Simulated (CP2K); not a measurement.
# MNDO run of C2H5Al (AlH2(vinyl))

Aim: the energy difference between two shapes of C2H5Al (AlH2(vinyl)) at MNDO, from 2 runs. 

The calculation is run with CP2K 2026.2.

2 further runs of the same task are left out: 1 that didn't finish, 1 set aside as unsound or not needed.

## 1. Starting point

The species is C2H5Al (8 atoms), meant as a singlet with charge 0. SMILES: `[H][Al]([H])[CH]=C`. Geometry: a GFN2-xTB relaxation, a rough one for these elements and not checked as a minimum.

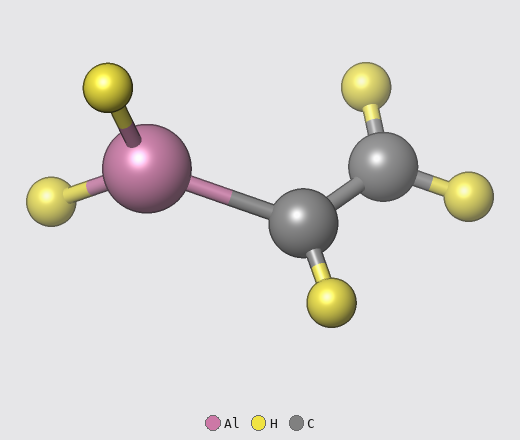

Viewed from a chosen angle; aluminium pink, hydrogen yellow, carbon grey.

## 2. Energy and gradient at MNDO

File molecule.xyz:

```xyz
8

Al     0.757880     1.243210    -0.412700
H      2.305620     1.330790    -0.372710
H      0.067510     2.631930    -0.426090
C     -0.236320    -0.470400    -0.432500
C     -0.683170    -1.072300     0.678100
H     -0.464670    -1.005660    -1.362180
H     -0.522550    -0.646370     1.659470
H     -1.224290    -2.011190     0.668610
```

File calc.inp:

```
&GLOBAL
  PROJECT calc
  RUN_TYPE ENERGY_FORCE
  PRINT_LEVEL MEDIUM
&END GLOBAL

&FORCE_EVAL
  METHOD QS
  &DFT
    &QS
      METHOD MNDO
      EPS_DEFAULT 1.0E-10
      &SE
        &COULOMB
          CUTOFF [angstrom] 50
          RC_RANGE [angstrom] 0
        &END COULOMB
        &EXCHANGE
          CUTOFF [angstrom] 50
          RC_RANGE [angstrom] 0
        &END EXCHANGE
      &END SE
    &END QS
    &POISSON
      PERIODIC NONE
      POISSON_SOLVER ANALYTIC
    &END POISSON
    &SCF
      SCF_GUESS ATOMIC
      EPS_SCF 1.0E-07
      MAX_SCF 30
      &OT
        MINIMIZER DIIS
        PRECONDITIONER FULL_SINGLE_INVERSE
      &END OT
      &OUTER_SCF
        EPS_SCF 1.0E-07
        MAX_SCF 8
      &END OUTER_SCF
    &END SCF
    &PRINT
      &MOMENTS
        PERIODIC F
        REFERENCE COM
        MAX_MOMENT 1
      &END MOMENTS
      &MO_CUBES
        NLUMO 1
        NHOMO -1
        WRITE_CUBE F
      &END MO_CUBES
      &HIRSHFELD OFF
      &END HIRSHFELD
    &END PRINT
  &END DFT
  &SUBSYS
    &CELL
      ABC 13.5 14.6 13
      PERIODIC NONE
    &END CELL
    &TOPOLOGY
      COORD_FILE_NAME molecule.xyz
      COORD_FILE_FORMAT XYZ
      &CENTER_COORDINATES
      &END CENTER_COORDINATES
    &END TOPOLOGY
  &END SUBSYS
  &PRINT
    &FORCES ON
    &END FORCES
  &END PRINT
&END FORCE_EVAL
```

The run is started by

```bash
$ OMP_NUM_THREADS=1 cp2k.psmp -i calc.inp -o calc.out
```

Output, cut to the lines that bear on the results:

```text
CP2K| version string:                                       CP2K version 2026.2
[...]
 GLOBAL| Method name                                                        CP2K
[...]
 GLOBAL| Run type                                                   ENERGY_FORCE
[...]
                             - Atoms:                                          8
[...]
                             - Spherical basis functions:                     17
[...]
 Number of electrons:                                                         16
[...]
     1 OT DIIS     0.80E-01    0.0     0.40226097        -9.9077792481 -9.91E+00
[...]
    19 OT DIIS     0.80E-01    0.0     0.00000008       -13.6997301922 -3.45E-13
  *** SCF run converged in    19 steps ***
  Core-core repulsion energy [eV]:                            643.58794876067179
  Core Hamiltonian energy [eV]:                              -546.68868082877736
  Two-electron integral energy [eV]:                         -939.37576984483871
  Electronic energy [eV]:                                   -1016.37656575119684
  Total energy [eV]:                                         -372.78861699052487
  Atomic reference energy [eV]:                               374.58144064592210
  Heat of formation [kcal/mol]:                                41.34349893508600
[...]
 SE_DIPOLE| Moment [Debye]          0.13535328       0.24857200       0.10502738
 SE_DIPOLE| Derivative [a.u.]       0.00000000       0.00000000       0.00000000
 *** WARNING in qs_scf_post_se.F:140 :: Printing of MO cube files not ***
 *** implemented for Semi-Empirical method.                           ***
 ENERGY| Total FORCE_EVAL ( QS ) energy [hartree]            -13.699730192175029
 FORCES| Atomic forces [hartree/bohr]
 FORCES|   Atom     x               y               z               |f|
 FORCES|      1 -6.27075331E-03 -1.14818517E-02 -3.77411029E-03   1.36161365E-02
 FORCES|      2 -3.78939832E-02 -6.05708120E-03 -1.01090002E-03   3.83883330E-02
 FORCES|      3  1.34938033E-02 -3.59789058E-02  2.63076251E-04   3.84269905E-02
 FORCES|      4  2.16578513E-02  3.82805097E-02  5.19247152E-03   4.42879409E-02
 FORCES|      5  6.27212115E-03  9.33777686E-03 -7.32358843E-03   1.34226871E-02
 FORCES|      6  6.39019467E-03  1.03620643E-02 -3.60782150E-03   1.26973753E-02
 FORCES|      7 -1.18744185E-03 -6.52187060E-04  8.27926707E-03   8.38937598E-03
 FORCES|      8 -2.46179204E-03 -3.81032512E-03  1.98160539E-03   4.95032903E-03
 FORCES| Sum     1.38777878E-17  9.02056208E-17  2.25514052E-16
 FORCES| Total atomic force                                       2.43282212E-16
[...]
```

Wall time 0.6 s (1 thread of Arm Neoverse V1, shared host).

## 3. The distorted shape, same level

File molecule.xyz:

```xyz
8

Al     0.823584     1.275951    -0.399692
H      2.314615     1.302770    -0.383902
H      0.093868     2.696595    -0.405874
C     -0.261602    -0.522439    -0.445782
C     -0.666506    -0.989943     0.681550
H     -0.522301    -0.991049    -1.353022
H     -0.381036    -0.556225     1.582332
H     -1.264113    -2.058043     0.733677
```

File run.inp:

```
&GLOBAL
  PROJECT_NAME run
  RUN_TYPE ENERGY_FORCE
  PRINT_LEVEL MEDIUM
&END GLOBAL

&FORCE_EVAL
  METHOD Quickstep
  &DFT
    CHARGE 0
    MULTIPLICITY 1
    ! Quickstep
    &QS
      METHOD MNDO
      EPS_DEFAULT 1.0E-10
      &SE
        &COULOMB
          CUTOFF [angstrom] 50
          RC_RANGE [angstrom] 0
        &END COULOMB
        &EXCHANGE
          CUTOFF [angstrom] 50
          RC_RANGE [angstrom] 0
        &END EXCHANGE
      &END SE
    &END QS
    ! isolated system
    &POISSON
      PERIODIC NONE
      POISSON_SOLVER ANALYTIC
    &END POISSON
    &SCF
      SCF_GUESS ATOMIC
      EPS_SCF 1.0E-07
      MAX_SCF 30
      &OT ON
        MINIMIZER DIIS
        PRECONDITIONER FULL_SINGLE_INVERSE
      &END OT
      &OUTER_SCF
        EPS_SCF 1.0E-07
        MAX_SCF 8
      &END OUTER_SCF
    &END SCF
    &PRINT
      &MOMENTS
        PERIODIC F
        REFERENCE COM
        MAX_MOMENT 1
      &END MOMENTS
      &MO_CUBES
        NLUMO 1
        NHOMO -1
        WRITE_CUBE F
      &END MO_CUBES
      &HIRSHFELD OFF
      &END HIRSHFELD
    &END PRINT
  &END DFT
  ! atoms, cell and kinds
  &SUBSYS
    &CELL
      ABC [angstrom] 13.6 14.8 12.9
      PERIODIC NONE
    &END CELL
    &TOPOLOGY
      COORD_FILE_NAME molecule.xyz
      COORD_FILE_FORMAT XYZ
      &CENTER_COORDINATES
      &END CENTER_COORDINATES
    &END TOPOLOGY
  &END SUBSYS
  ! extra output
  &PRINT
    &FORCES ON
    &END FORCES
  &END PRINT
&END FORCE_EVAL
```

The run is started by

```bash
$ OMP_NUM_THREADS=1 cp2k.psmp -i run.inp > run.out 2>&1
```

Output, cut to the lines that bear on the results:

```text
CP2K| version string:                                       CP2K version 2026.2
[...]
 GLOBAL| Method name                                                        CP2K
[...]
 GLOBAL| Run type                                                   ENERGY_FORCE
[...]
                             - Atoms:                                          8
[...]
                             - Spherical basis functions:                     17
[...]
 Number of electrons:                                                         16
[...]
     1 OT DIIS     0.80E-01    0.0     0.41588898        -9.9322661293 -9.93E+00
[...]
    20 OT DIIS     0.80E-01    0.0     0.00000006       -13.6668278534 -5.97E-13
  *** SCF run converged in    20 steps ***
  Core-core repulsion energy [eV]:                            643.71757844461592
  Core Hamiltonian energy [eV]:                              -546.54340383811677
  Two-electron integral energy [eV]:                         -938.13494685342744
  Electronic energy [eV]:                                   -1015.61087726483061
  Total energy [eV]:                                         -371.89329882021451
  Atomic reference energy [eV]:                               374.58144064592210
  Heat of formation [kcal/mol]:                                61.99002806211665
[...]
 *** WARNING in qs_scf_post_se.F:140 :: Printing of MO cube files not ***
 *** implemented for Semi-Empirical method.                           ***
 ENERGY| Total FORCE_EVAL ( QS ) energy [hartree]            -13.666827853395400
 FORCES| Atomic forces [hartree/bohr]
 FORCES|   Atom     x               y               z               |f|
 FORCES|      1 -3.01284439E-02 -1.79070111E-02 -8.76643911E-03   3.61280311E-02
 FORCES|      2 -2.59695147E-02 -3.10347867E-03  3.11481230E-04   2.61561522E-02
 FORCES|      3  1.88986193E-02 -4.28394391E-02  6.71986423E-04   4.68276299E-02
 FORCES|      4  5.44746907E-02  9.70442932E-02 -3.31460514E-02   1.16119540E-01
 FORCES|      5 -5.04002725E-02 -1.04632967E-01  2.38553745E-02   1.18563587E-01
 FORCES|      6 -4.77050345E-04 -5.74996996E-03 -2.90530389E-02   2.96204119E-02
 FORCES|      7  5.22801939E-04  9.50933139E-03  4.33131499E-02   4.43478258E-02
 FORCES|      8  3.30791695E-02  6.76792410E-02  2.81353742E-03   7.53832018E-02
 FORCES| Sum     9.71445147E-17  1.66533454E-16  4.30211422E-16
 FORCES| Total atomic force                                       4.71436439E-16
[...]
```

It took 0.62 s on 1 thread of Arm Neoverse V1, shared host.

## 4. Outcome

Level: MNDO.

```
                                                  quantity          value
                                 first shape: total energy   -13.69973 Eh
                                first shape: dipole moment         0.30 D
    first shape: heat of formation at this unrelaxed shape  41.3 kcal/mol
                     first shape: largest force on an atom     2.277 eV/Å
                             distorted shape: total energy   -13.66683 Eh
                            distorted shape: dipole moment         0.18 D
distorted shape: heat of formation at this unrelaxed shape  62.0 kcal/mol
                 distorted shape: largest force on an atom     6.097 eV/Å
                    energy change with the atoms displaced       0.895 eV
```

**Reading.** With the atoms displaced the energy rises by 0.90 eV (20.6 kcal/mol). The first shape isn't relaxed at this level, so the change isn't measured from a minimum. The largest force (first shape) is 2.28 eV/Å: the shape isn't a stationary point for this species at this level.
